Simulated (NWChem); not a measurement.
**GeH3Br: single-point calculation**

The run: single-point calculation of GeH3Br, SMILES [GeH3][Br]. Method and program: CCSD(T)/aug-cc-pVDZ, RHF (NWChem 7.3.0).

The geometry comes from this level: PBE0-D4/def2-TZVP.

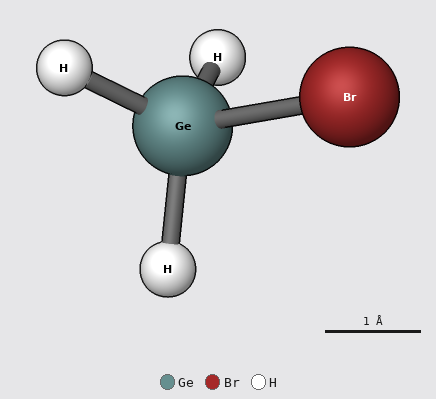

The input geometry (ball-and-stick view, seen at a tilt). Sticks mark near contacts. Bond lengths as drawn: Br–Ge 2.31 Å and Ge–H 1.53 Å.

### The input
```
start calc
title "BrGeH3 ccsd(t)"
memory 2200 mb
charge 0
geometry units angstrom noautosym nocenter noautoz
 Ge     0.139040     0.013690    -0.129150
 Br    -1.548450    -0.152490     1.438270
 H      0.128210     1.452190    -0.655100
 H     -0.172230    -0.995930    -1.238090
 H      1.453450    -0.317450     0.584070
end
basis spherical bse
 * library aug-cc-pVDZ
end
scf
 thresh 1e-08
 maxiter 80
 print low
end
ccsd
 freeze core 18
 maxiter 60
end
task ccsd(t) energy
```

Hardware: 1 thread of INTEL XEON PLATINUM @ 2.10GHz (Emerald Rapids), 24 GiB of memory available, shared host.

Launch command:
```bash
nwchem calc.nw > calc.out
```

### What the program printed
```
Northwest Computational Chemistry Package (NWChem) 7.3.0
             --------------------------------------------------------

           Job information
           ---------------

    nwchem branch   = 7.3.0
    use scalapack   = T
    input           = calc.nw
    prefix          = calc.
    data base       = ./calc.db
    status          = startup
    nproc           =        1

           Memory information
           ------------------

    heap     =     72089594 doubles =      550.0 Mbytes
    stack    =     72089599 doubles =      550.0 Mbytes
    global   =    144179200 doubles =     1100.0 Mbytes (distinct from heap & stack)
    total    =    288358393 doubles =     2200.0 Mbytes
    verify   = yes
    hardfail = no

           Directory information
           ---------------------

  0 permanent = .
  0 scratch   = .

                                NWChem Input Module
                                -------------------

                                  BrGeH3 ccsd(t)
                                  --------------

 Scaling coordinates for geometry "geometry" by  1.889725989
 (inverse scale =  0.529177249)

                             Geometry "geometry" -> ""
                             -------------------------

 Output coordinates in angstroms (scale by  1.889725989 to convert to a.u.)

  No.       Tag          Charge          X              Y              Z
 ---- ---------------- ---------- -------------- -------------- --------------
    1 Ge                  32.0000     0.13904000     0.01369000    -0.12915000
    2 Br                  35.0000    -1.54845000    -0.15249000     1.43827000
    3 H                    1.0000     0.12821000     1.45219000    -0.65510000
    4 H                    1.0000    -0.17223000    -0.99593000    -1.23809000
    5 H                    1.0000     1.45345000    -0.31745000     0.58407000

      Atomic Mass
      -----------

      Ge                73.921900
      Br                79.916500
      H                  1.007825

 Effective nuclear repulsion energy (a.u.)     308.2398139394

            Nuclear Dipole moment (a.u.)
            ----------------------------
        X                 Y               Z
 ---------------- ---------------- ----------------
   -91.3437606990    -8.9955870344    84.8440292641

            XYZ format geometry
            -------------------
     5
 geometry
 Ge                    0.13904000     0.01369000    -0.12915000
 Br                   -1.54845000    -0.15249000     1.43827000
 H                     0.12821000     1.45219000    -0.65510000
 H                    -0.17223000    -0.99593000    -1.23809000
 H                     1.45345000    -0.31745000     0.58407000

 ==============================================================================
                                internuclear distances
 ------------------------------------------------------------------------------
       center one      |      center two      | atomic units |  angstroms
 ------------------------------------------------------------------------------
    2 Br               |   1 Ge               |     4.36361  |     2.30912
    3 H                |   1 Ge               |     2.89444  |     1.53167
    4 H                |   1 Ge               |     2.89441  |     1.53166
    5 H                |   1 Ge               |     2.89443  |     1.53167
 ------------------------------------------------------------------------------
                         number of included internuclear distances:          4
 ==============================================================================

 ==============================================================================
                                 internuclear angles
 ------------------------------------------------------------------------------
        center 1       |       center 2       |       center 3       |  degrees
 ------------------------------------------------------------------------------
    2 Br               |   1 Ge               |   3 H                |   107.19
    2 Br               |   1 Ge               |   4 H                |   107.19
    2 Br               |   1 Ge               |   5 H                |   107.19
    3 H                |   1 Ge               |   4 H                |   111.66
    3 H                |   1 Ge               |   5 H                |   111.65
    4 H                |   1 Ge               |   5 H                |   111.66
 ------------------------------------------------------------------------------
                            number of included internuclear angles:          6
 ==============================================================================

 Summary of "ao basis" -> "" (spherical)
 ------------------------------------------------------------------------------
       Tag                 Description            Shells   Functions and Types
 ---------------- ------------------------------  ------  ---------------------
 *                        aug-cc-pVDZ                 on all atoms

                      Basis "ao basis" -> "ao basis" (spherical)
                      -----
  [basis functions not shown]

 Summary of "ao basis" -> "ao basis" (spherical)
 ------------------------------------------------------------------------------
       Tag                 Description            Shells   Functions and Types
 ---------------- ------------------------------  ------  ---------------------
 Ge                       aug-cc-pVDZ               14       36   6s5p3d
 Br                       aug-cc-pVDZ               14       36   6s5p3d
 H                        aug-cc-pVDZ                5        9   3s2p

                                 NWChem SCF Module
                                 -----------------

                                  BrGeH3 ccsd(t)

  ao basis        = "ao basis"
  functions       =    99
  atoms           =     5
  closed shells   =    35
  open shells     =     0
  charge          =   0.00
  wavefunction    = RHF
  input vectors   = atomic
  output vectors  = ./calc.movecs
  use symmetry    = F
  symmetry adapt  = F

 Forming initial guess at       0.1s

 Starting SCF solution at       9.8s

       Final RHF  results
       ------------------

         Total SCF energy =  -4649.505826086887
      One-electron energy =  -7093.436906589539
      Two-electron energy =   2135.691266563207
 Nuclear repulsion energy =    308.239813939444

        Time for solution =    235.4s

                   Four-Index Transformation
                   -------------------------
          Number of basis functions:             99
          Number of shells:                      43
          Number of occupied orbitals:           35
          Number of occ. correlated orbitals:    17
          Block length:                          16
          Superscript MO index range:     19 -   35
          Subscript MO index range:       19 -   99
          MO coefficients read from:  ./calc.movecs
          Number of operator matrices in core:  306
          Half-transformed integrals produced

     Pass:    1     Index range:   19  -   35     Time:     40.51
 ------------------------------------------
 MP2 Energy (coupled cluster initial guess)
 ------------------------------------------
 Reference energy:          -4649.505826086887282
 MP2 Corr. energy:             -0.268377615587776
 Total MP2 energy:          -4649.774203702475461

 ****************************************************************************
              the segmented parallel ccsd program:    1 nodes
 ****************************************************************************

 level of theory    ccsd(t)
 number of core        18
 number of occupied    17
 number of virtual     64
 number of deleted      0
 total functions       99
 number of shells      43
 basis label          566

   ***** ccsd parameters *****
   iprt   =     0
   convi  =  0.100E-05
   maxit  =    60
   mxvec  =     5
 memory            144163852
  Using  1 OpenMP thread(s) in CCSD
  Failed reading restart vector from ./calc.t2
  Using MP2 initial guess vector

 iter     correlation     delta       rms       T2     Non-T2      Main
             energy      energy      error      ampl     ampl      Block
                                                time     time      time
   1     -0.2896537594 -2.897D-01  2.720D-02    37.12     0.01    36.41
   2     -0.2971487984 -7.495D-03  5.521D-02    36.44     0.01    35.79
   3     -0.2991151707 -1.966D-03  8.791D-03    35.85     0.01    35.20
   4     -0.2997622365 -6.471D-04  4.988D-04    36.43     0.01    35.76
   5     -0.2998015973 -3.936D-05  1.061D-03    36.85     0.01    36.18
   6     -0.2997906876  1.091D-05  2.703D-04    36.91     0.01    36.24
   7     -0.2997906412  4.637D-08  3.773D-05    36.86     0.01    36.20
   8     -0.2997894018  1.239D-06  2.827D-05    37.01     0.01    36.34
   9     -0.2997898360 -4.343D-07  7.561D-06    36.31     0.01    35.65
  10     -0.2997900432 -2.072D-07  1.066D-06    36.46     0.01    35.80
  11     -0.2997901356 -9.235D-08  5.899D-07    36.58     0.01    35.91
                  *************converged*************

 -----------
 CCSD Energy
 -----------
 Reference energy:           -4649.505826086887282
 CCSD corr. energy:             -0.299790135594008
 Total CCSD energy:          -4649.805616222481149

 --------------------------------
 Spin Component Scaled (SCS) CCSD
 --------------------------------
 Same spin contribution:                 -0.064109840619005
 Same spin scaling factor:                1.130000000000000
 Opposite spin contribution:             -0.235680294975003
 Opposite spin scaling fact.:             1.270000000000000
 SCS-CCSD correlation energy:            -0.371758094517729
 Total SCS-CCSD energy:               -4649.877584181404927
 memory            144163852

*********triples calculation*********

nkpass=    1; nvpass=    1; memdrv=         404160; memtrn=        1613384; memavail=      144162748
 memory available/node                      144162748
 total number of virtual orbitals        64
 number of virtuals per integral pass    64
 number of integral evaluations           1
 number of occupied per triples pass     17
 number of triples passes                 1

 commencing integral evaluation        1 at         443.53
  symmetry use  F
 commencing triples evaluation - blocking       1
 Time for integral evaluation pass     1       44.75
 Time for triples evaluation pass      1       39.31

 pseudo-e(mp4)  -0.86757859112412E-02
 pseudo-e(mp5)   0.27971812104209E-03
        e(t)    -0.83960677901992E-02

 --------------
 CCSD(T) Energy
 --------------
 Reference energy:                   -4649.505826086887282

 CCSD corr. energy:                     -0.299790135594008
 T(CCSD) corr. energy:                  -0.008675785911241
 Total CCSD+T(CCSD) energy:          -4649.814292008392840

 CCSD corr. energy:                     -0.299790135594008
 (T) corr. energy:                      -0.008396067790199
 Total CCSD(T) energy:               -4649.814012290271421

 routine      calls  cpu(0)   cpu-min  cpu-ave  cpu-max   i/o
 aoccsd          1     0.03     0.03     0.03     0.03    0.00
 iterdrv         1     0.04     0.04     0.04     0.04    0.00
 pampt          11     0.24     0.24     0.24     0.24    0.00
 t2pm           11     0.77     0.77     0.77     0.77    0.00
 sxy            11     1.35     1.35     1.35     1.35    0.00
 ints      9841502   346.37   346.37   346.37   346.37    0.00
 t2eri       10406    39.72    39.72    39.72    39.72    0.00
 idx2        10406     5.65     5.65     5.65     5.65    0.00
 idx34          11     0.56     0.56     0.56     0.56    0.00
 ht2pm          11     0.82     0.82     0.82     0.82    0.00
 itm            11     5.51     5.51     5.51     5.51    0.00
 pdiis          11     0.06     0.06     0.06     0.06    0.00
 triples         1     0.00     0.00     0.00     0.00    0.00
 rdtrpo          1     0.03     0.03     0.03     0.03    0.00
 trpmos          1    44.75    44.75    44.75    44.75    0.00
 trpdrv          1     2.68     2.68     2.68     2.68    0.00
 dovvv      332928    21.37    21.37    21.37    21.37    0.00
 doooo      332928     6.12     6.12     6.12     6.12    0.00
 tengy      314432     8.91     8.91     8.91     8.91    0.00
 Total               484.99   484.99   484.99   484.99    0.00

 Task  times  cpu:      772.9s     wall:      772.9s
 Total times  cpu:      772.9s     wall:      772.9s
```

### Results in brief

- outcome: converged
- total energy: −4649.814012 hartree
- SCF energy: −4649.505826 hartree
- MP2 energy: −4649.774204 hartree
- CCSD energy: −4649.805616 hartree
- correlation energy: −0.308186 hartree
- (T) correction: −0.008396 hartree
- basis functions: 99
- wall time: 13 min
- peak memory: 0.32 GiB
